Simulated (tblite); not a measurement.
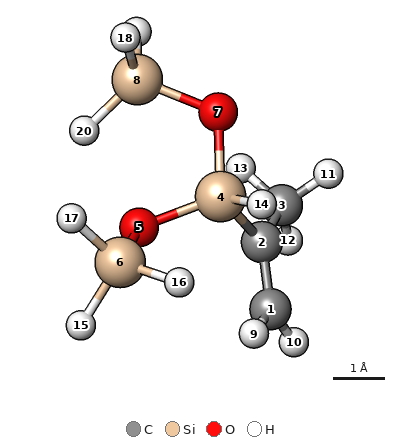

**Figure 1.** The structure as given in the input (ball-and-stick view, seen at a tilt; atoms are numbered from 1 in the order of the input).

## Geometry relaxation of C₃H₁₂O₂Si₃

- system: C₃H₁₂O₂Si₃
- method: GFN2-xTB geometry optimisation, gas phase (tblite 0.8.0)

What the program printed
```
step      E/eV     max force
  0    -707.85724    2.834
  1    -708.17804    2.071
  2    -708.39521    1.413
  3    -708.48281    0.930
  4    -708.57037    0.727
  5    -708.61003    0.578
  6    -708.64977    0.579
  7    -708.68958    0.581
  8    -708.71587    0.451
  9    -708.73744    0.375
 10    -708.75980    0.403
 11    -708.78850    0.466
 12    -708.82349    0.511
 13    -708.85885    0.424
 14    -708.88618    0.289
 15    -708.90665    0.259
 16    -708.92509    0.229
 17    -708.93592    0.191
 18    -708.94400    0.184
 19    -708.95587    0.241
 20    -708.96952    0.258
 21    -708.98178    0.257
 22    -708.98953    0.182
 23    -708.99415    0.143
 24    -708.99828    0.144
 25    -709.00276    0.164
 26    -709.00717    0.175
 27    -709.01021    0.110
 28    -709.01216    0.111
 29    -709.01337    0.099
 30    -709.01568    0.096
 31    -709.01750    0.100
 32    -709.01912    0.079
 33    -709.02038    0.083
 34    -709.02172    0.087
 35    -709.02311    0.104
 36    -709.02441    0.081
 37    -709.02536    0.065
 38    -709.02612    0.061
 39    -709.02669    0.057
 40    -709.02743    0.050
 41    -709.02812    0.072
 42    -709.02897    0.075
 43    -709.02961    0.067
 44    -709.03005    0.046
 45    -709.03041    0.051
 46    -709.03083    0.059
 47    -709.03133    0.053
 48    -709.03193    0.062
 49    -709.03257    0.055
 50    -709.03314    0.049
 51    -709.03355    0.054
 52    -709.03380    0.042
 53    -709.03410    0.043
 54    -709.03446    0.043
 55    -709.03483    0.034
 56    -709.03508    0.034
 57    -709.03536    0.049
 58    -709.03564    0.047
 59    -709.03593    0.038
 60    -709.03614    0.036
 61    -709.03631    0.032
 62    -709.03654    0.048
 63    -709.03688    0.057
 64    -709.03725    0.056
 65    -709.03755    0.033
 66    -709.03780    0.041
 67    -709.03816    0.051
 68    -709.03876    0.066
 69    -709.03962    0.091
 70    -709.04050    0.097
 71    -709.04129    0.081
 72    -709.04220    0.088
 73    -709.04342    0.115
 74    -709.04520    0.145
 75    -709.04723    0.103
 76    -709.04825    0.065
 77    -709.04891    0.073
 78    -709.04964    0.078
 79    -709.05047    0.060
 80    -709.05150    0.056
 81    -709.05198    0.066
 82    -709.05270    0.046
 83    -709.05344    0.051
 84    -709.05390    0.049
 85    -709.05440    0.057
 86    -709.05500    0.065
 87    -709.05566    0.058
 88    -709.05612    0.070
 89    -709.05631    0.031
 90    -709.05642    0.022
 91    -709.05651    0.018
 92    -709.05666    0.022
 93    -709.05681    0.026
 94    -709.05695    0.025
 95    -709.05704    0.025
 96    -709.05714    0.023
 97    -709.05726    0.020
 98    -709.05741    0.029
 99    -709.05756    0.030
100    -709.05770    0.035
101    -709.05787    0.034
102    -709.05810    0.040
103    -709.05838    0.046
104    -709.05862    0.030
105    -709.05878    0.030
106    -709.05894    0.031
107    -709.05920    0.058
108    -709.05963    0.076
109    -709.06022    0.073
110    -709.06072    0.042
111    -709.06099    0.029
112    -709.06110    0.032
113    -709.06122    0.039
114    -709.06145    0.044
115    -709.06195    0.055
116    -709.06236    0.050
117    -709.06261    0.033
118    -709.06274    0.026
119    -709.06284    0.024
120    -709.06294    0.031
121    -709.06308    0.036
122    -709.06322    0.032
123    -709.06336    0.028
124    -709.06346    0.018
125    -709.06353    0.022
126    -709.06358    0.018
127    -709.06363    0.013
128    -709.06367    0.020
129    -709.06372    0.021
130    -709.06377    0.016
131    -709.06382    0.014
132    -709.06385    0.015
133    -709.06388    0.012
134    -709.06391    0.011
135    -709.06393    0.011
136    -709.06396    0.015
137    -709.06400    0.019
138    -709.06404    0.018
139    -709.06407    0.010
140    -709.06410    0.010
```

Trajectory as extended XYZ (Å, eV, eV/Å), 5 of the 141 frames kept, from step=0 to step=140
```
20
Properties=species:S:1:pos:R:3:forces:R:3 step=0 energy=-707.85724
C    -1.5853   -1.9650    0.4518    0.0510   0.1090  -0.1090
C    -1.5408   -0.6816    0.0715    0.2890  -1.2820   0.3910
C    -2.6676    0.2572    0.2262   -0.5180   1.0740   0.2280
Si    0.0806   -0.1214   -0.6507    0.1740   1.7000   0.2900
O     1.2589   -0.2248    0.5905    0.1760  -1.4320  -2.4390
Si    2.5755   -1.2339    0.2378   -0.0470   0.6260   1.5590
O    -0.1075    1.5028   -1.1272    1.9110  -0.7950   1.7130
Si    0.9592    2.5774   -0.3267   -1.1300   0.3540  -0.4580
H    -0.7062   -2.6086    0.3196   -0.5910   0.3020   0.1250
H    -2.4672   -2.4290    0.8916    0.2700   0.1630  -0.1110
H    -3.1347    0.4722   -0.7675    0.1850  -0.3090   0.8790
H    -3.4011   -0.1017    0.9803    0.2690   0.1780  -0.7520
H    -2.2657    1.2344    0.5855   -0.3380  -0.6040  -0.2420
H     0.3937   -0.9121   -1.8438    0.1490   0.2910   0.0770
H     2.8282   -1.9960    1.4939   -0.2880   0.2650  -0.3170
H     2.3251   -2.1985   -0.8168   -0.0580   0.0340  -0.1820
H     3.8030   -0.4276    0.0300   -0.4930  -0.0230  -0.1750
H     2.0071    2.9834   -1.2580    0.0460  -0.2830  -0.1050
H     0.1687    3.8076   -0.0391   -0.0170  -0.5050  -0.1530
H     1.4707    2.0761    0.9483   -0.0380   0.1360  -0.2180
20
Properties=species:S:1:pos:R:3:forces:R:3 step=35 energy=-709.02311
C    -1.7041   -1.9819    0.5340    0.0050   0.0280  -0.0100
C    -1.5680   -0.7349    0.1009    0.0320   0.0080  -0.0260
C    -2.6891    0.2519    0.2365    0.0280   0.0030  -0.0120
Si    0.0169   -0.1760   -0.7563    0.0210   0.0110   0.0240
O     1.2446   -1.0199   -0.1241   -0.0090  -0.0170  -0.0380
Si    2.7563   -1.4689    0.2373   -0.0430   0.0880   0.0360
O     0.2362    1.4067   -0.4920   -0.0200   0.0000   0.0300
Si    1.0164    2.8012   -0.2390   -0.0150   0.0180  -0.0740
H    -0.9120   -2.7026    0.4256   -0.0040  -0.0080   0.0270
H    -2.6080   -2.3253    1.0150    0.0000  -0.0290   0.0100
H    -3.1102    0.4739   -0.7435    0.0100  -0.0240  -0.0230
H    -3.4771   -0.1404    0.8770   -0.0130   0.0340  -0.0120
H    -2.3212    1.1902    0.6450    0.0180   0.0030   0.0360
H     0.0576   -0.3515   -2.2053   -0.0170  -0.0100  -0.0020
H     2.7197   -1.8861    1.6373   -0.0250  -0.0170   0.0150
H     3.0817   -2.5750   -0.6606    0.0050  -0.0020  -0.0240
H     3.6474   -0.3238    0.0531    0.0220  -0.0020  -0.0340
H     1.9581    3.0215   -1.3378    0.0250  -0.0470   0.0230
H    -0.0391    3.8120   -0.2613   -0.0480  -0.0070   0.0230
H     1.6888    2.7395    1.0551    0.0280  -0.0280   0.0310
20
Properties=species:S:1:pos:R:3:forces:R:3 step=70 energy=-709.04050
C    -1.6858   -1.9775    0.6143    0.0270   0.0140   0.0370
C    -1.5552   -0.7632    0.0984    0.0290   0.0100   0.0050
C    -2.6598    0.2426    0.1972   -0.0210   0.0090   0.0240
Si   -0.0118   -0.1950   -0.8121    0.0180   0.0330  -0.0590
O     1.2565   -1.1204   -0.4277   -0.0250   0.0170  -0.0040
Si    2.7209   -1.4043    0.1982   -0.0100   0.0060  -0.0150
O     0.2313    1.3439   -0.3698    0.0260   0.0180  -0.0130
Si    1.0421    2.7328   -0.1949    0.0060  -0.0200   0.0040
H    -0.8990   -2.7079    0.5444    0.0230  -0.0160  -0.0040
H    -2.5783   -2.2806    1.1414   -0.0210  -0.0410  -0.0120
H    -2.9932    0.5246   -0.8003   -0.0340  -0.0150   0.0110
H    -3.4972   -0.1560    0.7639   -0.0950   0.0090  -0.0170
H    -2.3020    1.1465    0.6851    0.0400   0.0190  -0.0020
H    -0.0781   -0.2110   -2.2697   -0.0160  -0.0260  -0.0150
H     2.5381   -1.7217    1.6141    0.0080  -0.0080   0.0080
H     3.2019   -2.5420   -0.5835    0.0160   0.0020   0.0230
H     3.5582   -0.2170    0.0265    0.0130   0.0040   0.0000
H     1.9966    2.8828   -1.2962   -0.0210  -0.0060   0.0410
H    -0.0029    3.7575   -0.2362    0.0220  -0.0170  -0.0040
H     1.7125    2.6764    1.1039    0.0150   0.0070  -0.0090
20
Properties=species:S:1:pos:R:3:forces:R:3 step=105 energy=-709.05878
C    -1.5865   -1.9263    0.6979   -0.0040  -0.0060  -0.0160
C    -1.5537   -0.7451    0.0947   -0.0070   0.0030  -0.0090
C    -2.7157    0.1999    0.1769    0.0000  -0.0040   0.0070
Si   -0.0805   -0.1837   -0.9366   -0.0020   0.0120  -0.0030
O     1.2283   -1.0792   -0.6088   -0.0090   0.0000   0.0000
Si    2.6356   -1.2646    0.1694   -0.0050  -0.0240   0.0010
O     0.2032    1.3733   -0.5884   -0.0020   0.0150  -0.0040
Si    1.1529    2.6045   -0.1391   -0.0070   0.0070   0.0000
H    -0.7575   -2.6112    0.6414    0.0070   0.0080   0.0010
H    -2.4423   -2.2571    1.2688    0.0070   0.0000   0.0120
H    -3.0467    0.4781   -0.8225    0.0080  -0.0220   0.0040
H    -3.5489   -0.2450    0.7181   -0.0060   0.0100   0.0000
H    -2.4135    1.1155    0.6833    0.0200  -0.0020  -0.0130
H    -0.2482   -0.2718   -2.3827    0.0050   0.0080   0.0070
H     2.3507   -1.4926    1.5873    0.0100   0.0280   0.0000
H     3.2064   -2.4489   -0.4673    0.0060   0.0000  -0.0110
H     3.4587   -0.0695   -0.0268   -0.0120  -0.0170   0.0130
H     2.2083    2.7852   -1.1366   -0.0050  -0.0200   0.0040
H     0.2266    3.7350   -0.1116   -0.0010   0.0060   0.0070
H     1.7176    2.3140    1.1796   -0.0040  -0.0020  -0.0020
20
Properties=species:S:1:pos:R:3:forces:R:3 step=140 energy=-709.06410
C    -1.5413   -1.9117    0.7036    0.0030   0.0000   0.0040
C    -1.5490   -0.7418    0.0778   -0.0040   0.0000   0.0000
C    -2.7304    0.1779    0.1587   -0.0020   0.0020   0.0010
Si   -0.0962   -0.1551   -0.9680   -0.0020  -0.0020   0.0060
O     1.2176   -1.0511   -0.6599    0.0030  -0.0010  -0.0050
Si    2.6039   -1.2457    0.1531    0.0010  -0.0010   0.0060
O     0.1758    1.3983   -0.5904   -0.0020   0.0010  -0.0080
Si    1.1696    2.5761   -0.0935   -0.0020   0.0010  -0.0020
H    -0.6963   -2.5763    0.6422    0.0050   0.0000  -0.0020
H    -2.3742   -2.2520    1.3021   -0.0020   0.0050   0.0000
H    -3.1758    0.2965   -0.8284    0.0080  -0.0050  -0.0020
H    -3.4862   -0.2030    0.8432   -0.0020  -0.0020  -0.0040
H    -2.4104    1.1639    0.4905    0.0030  -0.0020  -0.0020
H    -0.2624   -0.2165   -2.4147   -0.0040   0.0050   0.0050
H     2.2997   -1.3810    1.5787    0.0030  -0.0010   0.0010
H     3.1457   -2.4755   -0.4193   -0.0060  -0.0010  -0.0010
H     3.4675   -0.0875   -0.0822   -0.0020  -0.0060  -0.0060
H     2.2626    2.7089   -1.0568    0.0000   0.0060   0.0020
H     0.2962    3.7483   -0.0759    0.0030  -0.0040   0.0000
H     1.6788    2.2379    1.2361    0.0000   0.0050   0.0060
```

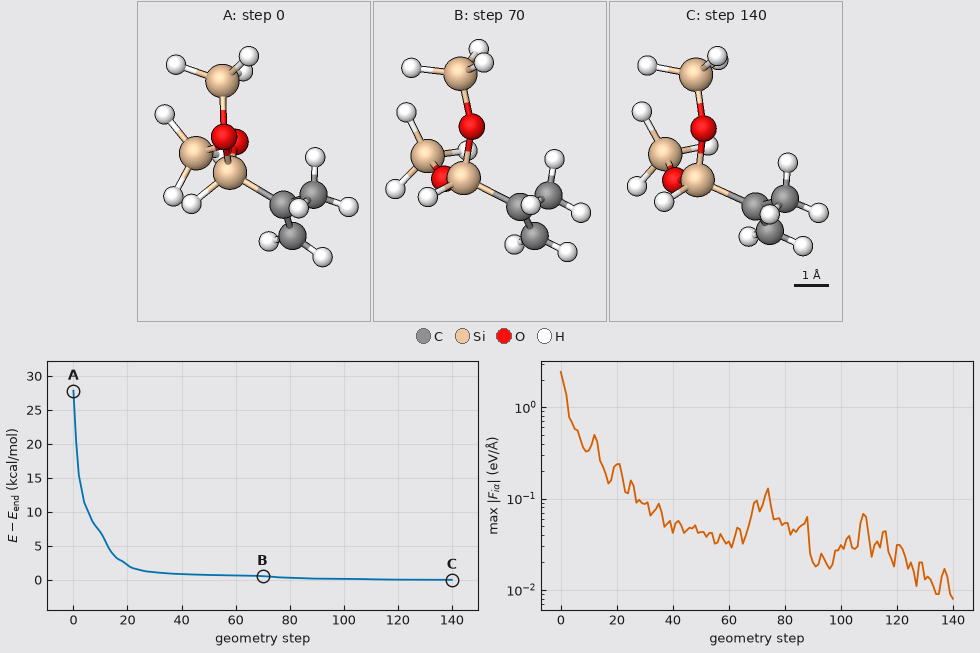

**Figure 2.** Frames of the relaxation (ball-and-stick view, seen at a tilt) above the curves, on which the letters mark them (steps are counted from 0).

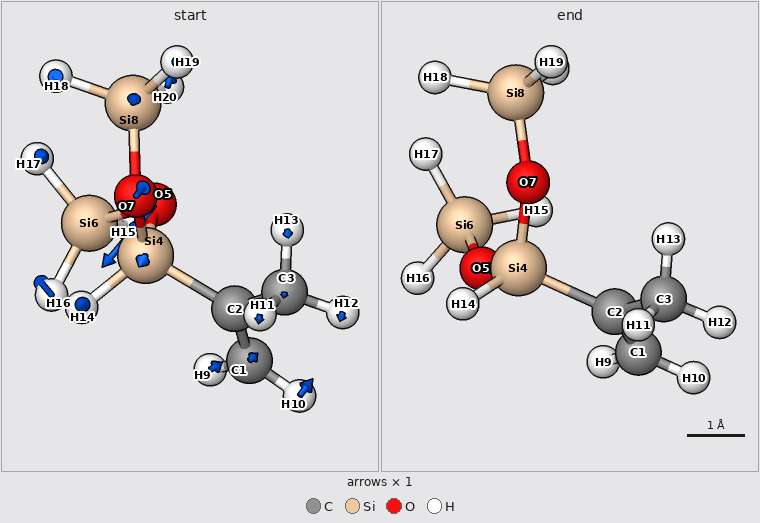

**Figure 3.** Before (left) and after (right) the relaxation, at one scale (ball-and-stick view, seen at a tilt). The blue arrows give the displacements, at true length. O5 moves most after the best rigid fit: 1.50 Å. By element the largest moves are O 1.50 Å, H 1.12 Å, Si 0.36 Å, C 0.25 Å. Among the contacts that change: O7–Si8 1.713 → 1.619 Å, O5–Si6 1.696 → 1.619 Å, C3–H11 1.119 → 1.089 Å, Si6–H15 1.491 → 1.464 Å. Among the angles that change: Si4–O7–Si8 113.5° → 150.6°, Si4–O5–Si6 114.8° → 148.9°, O5–Si6–H16 114.4° → 102.8°. The energy falls by 27.8 kcal/mol in 140 geometry steps. Largest force component: 2.4 eV/Å at the start, 0.008 eV/Å at the end. (Atoms are counted from 1 in the order of the input.)

This output came from the following input.

Input
```
{"job": {"kind": "relax", "xc": "GFN2-xTB", "basis": "xTB"}, "charge": 0, "multiplicity": 1}
C     -1.585300    -1.965000     0.451800
C     -1.540800    -0.681600     0.071500
C     -2.667600     0.257200     0.226200
Si     0.080600    -0.121400    -0.650700
O      1.258900    -0.224800     0.590500
Si     2.575500    -1.233900     0.237800
O     -0.107500     1.502800    -1.127200
Si     0.959200     2.577400    -0.326700
H     -0.706200    -2.608600     0.319600
H     -2.467200    -2.429000     0.891600
H     -3.134700     0.472200    -0.767500
H     -3.401100    -0.101700     0.980300
H     -2.265700     1.234400     0.585500
H      0.393700    -0.912100    -1.843800
H      2.828200    -1.996000     1.493900
H      2.325100    -2.198500    -0.816800
H      3.803000    -0.427600     0.030000
H      2.007100     2.983400    -1.258000
H      0.168700     3.807600    -0.039100
H      1.470700     2.076100     0.948300
```

The first line tells a small driver script what to run in tblite; the rest is the geometry in Å.

Launched with:
```bash
OMP_NUM_THREADS=1 python <driver script> task.json out
```

Results in brief

- outcome: converged
- total energy: −709.0641 eV
- hardware: 1 CPU thread, shared host
- wall time: 2.4 s
- peak memory: 0.18 GiB

Hardware: one thread of Arm Neoverse N1. The machine was shared with other jobs.
